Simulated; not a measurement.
## Run report: Bi, single-point calculation

The run: single-point calculation of Bi (Fm-3m, 1 atom in the cell). Method and program: DFT, LDA, all-electron LAPW, no spin polarisation.

Some settings of this run were made unusual or wrong on purpose. Figures and captions count atoms from 1; the log counts them from 0 in places.

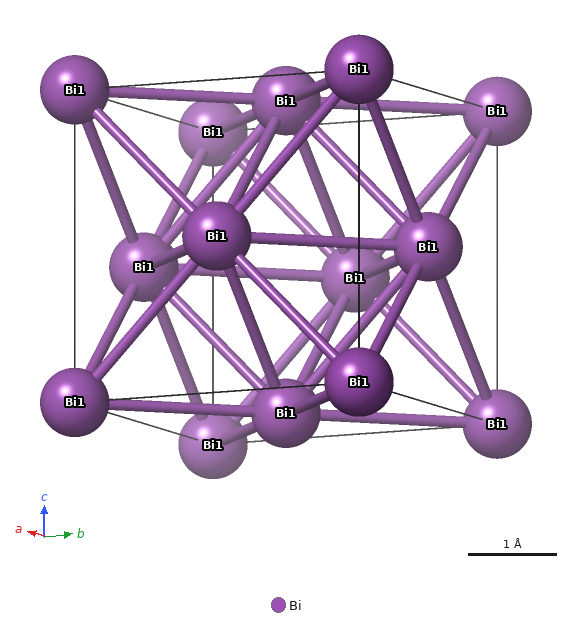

The structure (ball-and-stick view of the cell 4 times as large as that of the calculation, set on its symmetry axes, seen at an oblique angle; atoms are numbered from 1 in the order of the input). Near neighbours in the crystal (not all of them lie inside the picture): Bi has 12 Bi at 2.56 Å.

### What the run reported

| quantity | value |
| --- | --- |
| outcome | converged |
| space group (tolerance 0.01 Å) | Fm-3m (225) |
| electrons in bands (core shells apart) | 47 |
| free energy | −585383.9534 eV |
| Fermi energy | 48.246 eV |
| pressure | 492.16 GPa |
| largest force (length of the vector) | under 0.001 eV/Å |
| hardware | 1 thread of Arm Neoverse V2, 112 GiB of memory available, shared host |
| wall time | 21 s |
| peak memory | 0.35 GiB |

A setting was made wrong on purpose: a smearing of electronvolts (`scf.occupations`). So wide a smearing fills empty bands and washes out gaps and moments. The run converged all the same; its numbers are those of the faulty input and shouldn't be used.

### Input
```yaml
crystal:
  lattice:
    - [0.0, 1.8080247508, 1.8080247508]
    - [1.8080247508, 0.0, 1.8080247508]
    - [1.8080247508, 1.8080247508, 0.0]
  atoms:
    - { symbol: Bi, position: [0.0, 0.0, 0.0] }
kpoints:
  mp_grid: { grid: [14, 14, 14] }
  band_path:
    path:
      - [0.0, 0.0, 0.0]
      - [0.5, 0.0, 0.5]
      - [0.625, 0.25, 0.625]
      - [0.375, 0.375, 0.75]
      - [0.0, 0.0, 0.0]
      - [0.5, 0.5, 0.5]
      - [0.5, 0.25, 0.75]
      - [0.5, 0.0, 0.5]
    npoints: 8
scf:
  occupations: { method: methfessel_paxton, width: 2.0 }
  max_iter: 75
hamiltonian:
  xc: lda
  pseudopotentials: { kind: all_electron, lapw: { basis_error: 0.001 } }
output:
  forces: true
  stress: true
  eigenvalues: true
  populations: true
```

Run as:
```bash
dft run input.yaml --threads 1 --pin off --max-ram 2048MiB --backend cpu --events-out ev --progress --plain --runs-dir out
```

### Log
```
Bi: projections on atomic orbitals take those of the free atom 1s2 2s2 2p6 3s2 3p6 3d10 4s2 4p6 4d10 4f14 5s2 5p6 5d10 6s2 6p3, of charge +0.00 (hamiltonian.pseudopotentials.projection_atoms)
LAPW: plane waves up to 9.339 Å⁻¹, error target 1.0e-3 eV per atom; small_component_spin mean_spin; Bi in spheres of 1.278 Å, 47 of its electrons in bands, Dirac shells [] (how accurate: hamiltonian.pseudopotentials.lapw.basis_error, Limitations)
band count auto-derived: 32 (N_el = 47.0; filled up to band 24; 29 by the electrons, moments and atoms)
Engine: dft, aarch64-unknown-linux-gnu
Pseudopotentials: kind: all_electron
Pseudopotential: Bi, LAPW, valence charge 47, lapw/all_electron/scalar/gaussian/Bi, Koelling and Harmon's equation, gaussian nucleus
Functional definition: SPW92
  exchange = slater_x
  correlation = pw_c
Crystal: 1 atoms, lattice volume = 11.821 Å³
Basis set: ecut = 332.284952429129 eV, 169 PW (Γ), exchange–correlation at level 2
Bands: 32, of which v1, the nominal top of the filled ones, is band 24 counted from 1 (23 counted from 0)
Symmetry: 48 space group operations
Space group: Fm-3m (ITA 225), of the structure as read, at distance tolerance 2.3e-5 Å
k-points: 104 of 2744
Non-local potential: Bi, projectors of the file, none
Initial density: superposition of atomic densities (chi_scale 0.1, normalization cell)
Initial wavefunctions: plane waves of lowest kinetic energy (no species holds an atomic orbital)
Functional: x = slater, c = lda
iter 1 solved again at ethr=6.62e-6 eV; its pass at ethr=1.00e-1 eV (dr2=3.11e-3 eV) is discarded
SCF iter   1: F=—  HF=-585383.988419 eV  |F-HF|=—  |Δ(HF+E_count)|=         —  Δρ=1.07e-2  dr2=3.10e-3  ethr=6.62e-6  ⟨swp⟩=4.0  Hψ=22721  notcnv=0
preconditioner: auto → none  [metal: Δε(μ)=0.072 eV  Ē_g=37.172 eV  σ=2.000 eV  W_gap=0.03  n_scr=8 (ndim 8)  ℏωp=41.8 eV  f_vac=0.000  D(μ)=0.39/eV (n_scr^D=0)  sad-step TF]
SCF iter   2: F=—  HF=-585383.955795 eV  |F-HF|=—  |Δ(HF+E_count)|=   3.26e-2  S|Δr|=    0.00e0  Δρ=6.41e-3  dr2=1.41e-3  ethr=6.59e-6  ⟨swp⟩=3.0  Hψ=9620  notcnv=0
SCF iter   3: F=—  HF=-585383.953538 eV  |F-HF|=—  |Δ(HF+E_count)|=   2.26e-3  S|Δr|=    0.00e0  Δρ=2.51e-3  dr2=2.27e-4  ethr=2.99e-6  ⟨swp⟩=2.1  Hψ=9272  notcnv=0
iter 4 solved again at ethr=3.64e-8 eV; its pass at ethr=4.82e-7 eV (dr2=1.71e-5 eV) is discarded
SCF iter   4: F=—  HF=-585383.953373 eV  |F-HF|=—  |Δ(HF+E_count)|=   1.65e-4  S|Δr|=    0.00e0  Δρ=6.64e-4  dr2=1.71e-5  ethr=3.64e-8  ⟨swp⟩=2.0  Hψ=15899  notcnv=0
SCF iter   5: F=—  HF=-585383.953372 eV  |F-HF|=—  |Δ(HF+E_count)|=   9.99e-7  S|Δr|=    0.00e0  Δρ=9.08e-5  dr2=3.22e-7  ethr=3.63e-8  ⟨swp⟩=2.0  Hψ=9264  notcnv=0
SCF iter   6: F=-585383.953372 eV  HF=-585383.953372 eV  |F-HF|=1.16e-10  |Δ(HF+E_count)|=   3.29e-8  S|Δr|=    0.00e0  Δρ=1.27e-6  dr2=7.57e-11  ethr=6.85e-10  ⟨swp⟩=2.0  Hψ=9264  notcnv=0
SCF 1 converged in 6 iterations: F = -585383.953372 eV  dr2 = 7.57e-11
```

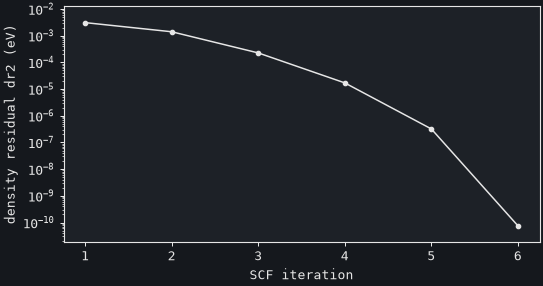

Convergence of the self-consistent field: density residual dr2 against the SCF iteration. The residual falls at every step.

```
NSCF: frozen V_eff on 57 k-points
SCF converged after 6 iterations
Stability not checked: this state was not tested for a lower state beside it, because cold or Methfessel-Paxton smearing, or corrected tetrahedra, fill the levels in a way that the test cannot read (fill_not_monotonic; see scf.lower_state_search)
Free energy (F): -585383.953372 eV
Harris-Foulkes:  -585383.953372 eV  (|F-HF|=1.16e-10)
Internal energy: -585383.928715 eV  (E = F + TS)
E sigma→0 (E₀):  -585383.947208 eV
Entropy (-TS):   -0.024656 eV (-24.656 meV/atom)
Fermi energy:    48.245685 eV
--- Per-component energies (eV) ---
  E_band       = -5296.982229
  E_kinetic    = 677579.776646
  E_xc         = -10510.131309
  E_electrostatic = -1252453.574052  (all electrons and nuclei)
  E_smearing   = -0.024656  (= −TS)
  E_closure    = 0.000000  (closes the sum)
  E_atoms      = -585390.955634  (free atoms, spherical and without spin; not in F)
  Σ components = -585383.953372   (vs F -585383.953372, Δ=0.00e0)
  Basis errors (estimates in eV, not in F): energy 2.2e-4 per atom: plane waves 2.0e-4 (1.0e-4 summed), levels above the bands 2.2e-59, relativity 2.1e-8, radial functions 1.4e-5, core shells 4.1e-8; eigenvalues (radial functions only) 2.4e-5; not estimated: angular momenta, meshes, grids; target (lapw.basis_error) 1.0e-3; muffin-tin radii Bi 1.278 Å
--- Forces (eV/Å), atoms counted from 1 ---
  atom   1  Bi    -0.00000000     0.00000000     0.00000000
  max |Σ_I F_I| component: 4.11e-31 eV/Å
--- Stress (GPa, compression-positive) ---
      492.161193       0.000000      -0.000000
        0.000000     492.161193      -0.000000
       -0.000000      -0.000000     492.161193
  P = ⅓ Tr σ = 492.1612 GPa (4921.612 kbar)
--- Band table (eV; the first three rows and the last of 104) ---
  k-point 0: bands = ["-378.6011", "-378.6011", "-378.6010", "-378.6010", "-378.6010", "-107.5243", "-102.3339", "-102.3332", "-102.3332", "-102.3332", "-102.3331", "-102.3331", "-102.3331", "-45.7300", "-45.7300", "-45.7300", "21.1618", "21.1618", "21.1618", "21.9141", "22.4531", "22.4531", "52.7864", "57.8485", "57.8485", "57.8485", "66.0094", "67.7407", "67.7407", "67.7407", "70.7460", "70.7460"]
  k-point 1: bands = ["-378.6011", "-378.6011", "-378.6010", "-378.6010", "-378.6010", "-107.5237", "-102.3339", "-102.3332", "-102.3332", "-102.3332", "-102.3331", "-102.3331", "-102.3331", "-45.7411", "-45.7317", "-45.7317", "21.1240", "21.2186", "21.2186", "22.1547", "22.4389", "22.4389", "52.9326", "56.5806", "58.0509", "58.0509", "65.4915", "66.7902", "66.7902", "67.5277", "70.9977", "70.9977"]
  k-point 2: bands = ["-378.6011", "-378.6011", "-378.6010", "-378.6010", "-378.6010", "-107.5218", "-102.3338", "-102.3332", "-102.3332", "-102.3332", "-102.3331", "-102.3331", "-102.3331", "-45.7723", "-45.7366", "-45.7366", "20.9680", "21.3509", "21.3509", "22.4319", "22.4319", "22.9315", "52.5922", "54.4702", "58.5780", "58.5780", "62.9687", "64.7827", "64.7827", "70.3331", "71.3862", "71.3862"]
  k-point 103: bands = ["-378.6011", "-378.6011", "-378.6010", "-378.6010", "-378.6010", "-107.5064", "-102.3336", "-102.3335", "-102.3334", "-102.3334", "-102.3331", "-102.3331", "-102.3331", "-45.8948", "-45.8669", "-45.8186", "20.7090", "20.8337", "21.7120", "22.6881", "23.7603", "39.0432", "40.0649", "42.3913", "44.7918", "60.6968", "62.9076", "64.0388", "69.0885", "72.4908", "73.5796", "75.4442"]
--- Löwdin populations: 1 site ---
  site symbol       q [e]
     0     Bi     82.8640
  spilling = 0.001639 (of n_electrons = 83.000000)
```

### File populations.tsv
```
# site	symbol	l	j	q
# orbitals = lowdin
# n_electrons = 83.000000
# spilling = 0.001639
# projection_atom_Bi: 1s2 2s2 2p6 3s2 3p6 3d10 4s2 4p6 4d10 4f14 5s2 5p6 5d10 6s2 6p3
0	Bi	0_1S	-	1.999999
0	Bi	0_2S	-	1.999982
0	Bi	0_3S	-	1.999794
0	Bi	0_4S	-	1.998069
0	Bi	0_5S	-	1.980308
0	Bi	0_6S	-	1.698349
0	Bi	1_2P	-	6.000000
0	Bi	1_3P	-	5.999991
0	Bi	1_4P	-	5.999584
0	Bi	1_5P	-	5.975748
0	Bi	1_6P	-	3.251880
0	Bi	2_3D	-	9.999999
0	Bi	2_4D	-	9.999977
0	Bi	2_5D	-	9.960346
0	Bi	3_4F	-	13.999971
```
